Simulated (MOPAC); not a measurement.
## Run report: GeNH3Cl, single-point calculation

The run: single-point calculation of GeNH3Cl, multiplicity 2, SMILES [NH2][GeH][Cl]. Method and program: PM6-D3H4X, ROHF, dispersion D3H4X (MOPAC 23.2.5).

The geometry was optimised with PM6-D3H4X.

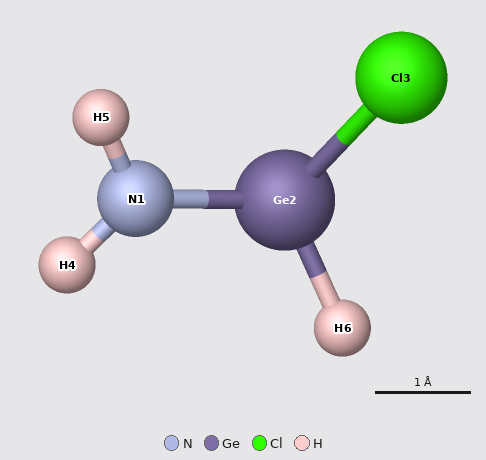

The structure as given in the input (ball-and-stick view, seen at a tilt; atoms are numbered from 1 in the order of the input). Sticks mark near contacts.

**Input (input.mop)**
```
PM6-D3H4X 1SCF DOUBLET RHF AUX(PRECISION=6) THREADS=1
job ClGeH3N

N -0.518010 1 0.263845 1 -0.709788 1
Ge 0.111290 1 -0.113291 1 0.880452 1
Cl 1.224080 1 -1.935600 1 0.616271 1
H -0.869747 1 1.186014 1 -0.967990 1
H -0.830996 1 -0.477025 1 -1.340797 1
H 0.893092 1 0.968396 1 1.558995 1
```

Hardware: 1 thread of Arm Neoverse V2, 24 GiB of memory available, shared host.

Run as:
```bash
mopac input.mop
```

**The program's output**
```
MOPAC v23.2.5
PM6-D3H4X CALCULATION RESULTS

 *  PM6-D3H4   - CORRECT DISPERSION AND HYDROGEN BOND TERMS USING THE D3H4 METHOD
 *  DOUBLET    - SPIN STATE DEFINED AS A DOUBLET
 *  RHF        - RESTRICTED HARTREE-FOCK CALCULATION
 *  1SCF       - DO 1 SCF AND THEN STOP
 *  THREADS=1  - MULTI-THREADING NOT USED
 *  AUX        - OUTPUT AUXILIARY INFORMATION
PM6-D3H4X 1SCF DOUBLET RHF AUX(PRECISION=6) THREADS=1
 job ClGeH3N

   ATOM   CHEMICAL          X               Y               Z
  NUMBER   SYMBOL      (ANGSTROMS)     (ANGSTROMS)     (ANGSTROMS)

     1       N         -0.51801000  *   0.26384500  *  -0.70978800  *
     2      Ge          0.11129000  *  -0.11329100  *   0.88045200  *
     3      Cl          1.22408000  *  -1.93560000  *   0.61627100  *
     4       H         -0.86974700  *   1.18601400  *  -0.96799000  *
     5       H         -0.83099600  *  -0.47702500  *  -1.34079700  *
     6       H          0.89309200  *   0.96839600  *   1.55899500  *

          CARTESIAN COORDINATES

    NO.       ATOM           X           Y           Z

     1         N         -0.5180      0.2638     -0.7098
     2        Ge          0.1113     -0.1133      0.8805
     3        Cl          1.2241     -1.9356      0.6163
     4         H         -0.8697      1.1860     -0.9680
     5         H         -0.8310     -0.4770     -1.3408
     6         H          0.8931      0.9684      1.5590

           Empirical Formula: H3 N Ge Cl  =     6 atoms

      MOLECULAR POINT GROUP   :   C1

 DOUBLET STATE CALCULATION

      THERE ARE    9 DOUBLY FILLED LEVELS

      RHF CALCULATION, NO. OF DOUBLY OCCUPIED LEVELS = 9

                       NO. OF SINGLY OCCUPIED LEVELS =    1

 -------------------------------------------------------------------------------
 PM6-D3H4X 1SCF DOUBLET RHF AUX(PRECISION=6) THREADS=1
 job ClGeH3N

     1SCF WAS SPECIFIED, SO BFGS WAS NOT USED
     SCF FIELD WAS ACHIEVED

                              PM6-D3H4X CALCULATION

          FINAL HEAT OF FORMATION =         -5.63507 KCAL/MOL =     -23.57712 KJ/MOL

          COSMO AREA              =        108.48 SQUARE ANGSTROMS
          COSMO VOLUME            =         96.69 CUBIC ANGSTROMS

          IONIZATION POTENTIAL    =          7.360148 EV          STATE:   1 DOUBLET A
          HOMO (SOMO) LUMO (EV)   =      -10.439 ( -4.271) -0.276
          NO. OF FILLED LEVELS    =          9
          AND NO. OF OPEN LEVELS  =          1
          MOLECULAR WEIGHT        =        125.0734         POINT GROUP:  C1

          MOLECULAR DIMENSIONS (Angstroms)

            Atom       Atom       Distance
            H     4   Cl     3     4.07903
            H     6    H     5     3.55687
           Ge     2   Cl     3     0.60348

          SCF CALCULATIONS        =          1

          WALL-CLOCK TIME         =      0.008 SECONDS
          COMPUTATION TIME        =      0.009 SECONDS

   ATOM   CHEMICAL          X               Y               Z
  NUMBER   SYMBOL      (ANGSTROMS)     (ANGSTROMS)     (ANGSTROMS)

     1       N         -0.51801000  *   0.26384500  *  -0.70978800  *
     2      Ge          0.11129000  *  -0.11329100  *   0.88045200  *
     3      Cl          1.22408000  *  -1.93560000  *   0.61627100  *
     4       H         -0.86974700  *   1.18601400  *  -0.96799000  *
     5       H         -0.83099600  *  -0.47702500  *  -1.34079700  *
     6       H          0.89309200  *   0.96839600  *   1.55899500  *

                             CARTESIAN COORDINATES

   1    N       -0.518010000     0.263845000    -0.709788000
   2   Ge        0.111290000    -0.113291000     0.880452000
   3   Cl        1.224080000    -1.935600000     0.616271000
   4    H       -0.869747000     1.186014000    -0.967990000
   5    H       -0.830996000    -0.477025000    -1.340797000
   6    H        0.893092000     0.968396000     1.558995000

           Empirical Formula: H3 N Ge Cl  =     6 atoms

      MOLECULAR POINT GROUP   :   C1

                  EIGENVALUES
 -30.35195 -25.91951 -18.61109 -17.31213 -13.95858 -12.67051 -11.60909 -10.91698
 -10.43866  -4.27086  -0.27570   0.74887   2.60632   5.25808   6.52988  90.78501
  90.86721  90.89049  91.39139  91.39282

              NET ATOMIC CHARGES AND DIPOLE CONTRIBUTIONS

  ATOM NO.   TYPE          CHARGE      No. of ELECS.   s-Pop       p-Pop       d-Pop
    1          N          -0.647150        5.6471     1.50220     4.14495
    2         Ge           0.355574        3.6444     1.29279     2.35164
    3         Cl          -0.291274        7.2913     1.99624     5.29197     0.00306
    4          H           0.251115        0.7489     0.74888
    5          H           0.259544        0.7405     0.74046
    6          H           0.072190        0.9278     0.92781
 DIPOLE           X         Y         Z       TOTAL
 POINT-CHG.    -1.688     2.866     0.549     3.371
 HYBRID         0.257     0.132    -1.348     1.379
 SUM           -1.431     2.998    -0.799     3.417

          ATOMIC ORBITAL ELECTRON POPULATIONS

     Atom    s        px        py        pz      x^2-y^2     xz        z^2       yz        xy
    1  N   1.50220   1.66172   1.19327   1.28996
    2 Ge   1.29279   0.83426   0.78414   0.73325
    3 Cl   1.99624   1.79390   1.54515   1.95293   0.00061   0.00016   0.00051   0.00038   0.00141
    4  H   0.74888
    5  H   0.74046
    6  H   0.92781

 *                    *
 * JOB ENDED NORMALLY *
 *                    *

 TOTAL JOB TIME:             0.02 SECONDS

 == MOPAC DONE ==
```

**Summary**

```csv
quantity,value
outcome,converged
heat of formation,−5.64 kcal/mol
basis functions,20
dipole moment,3.42 D
peak memory,0.087 GiB
```

MOPAC's energies along a path are heats of formation.
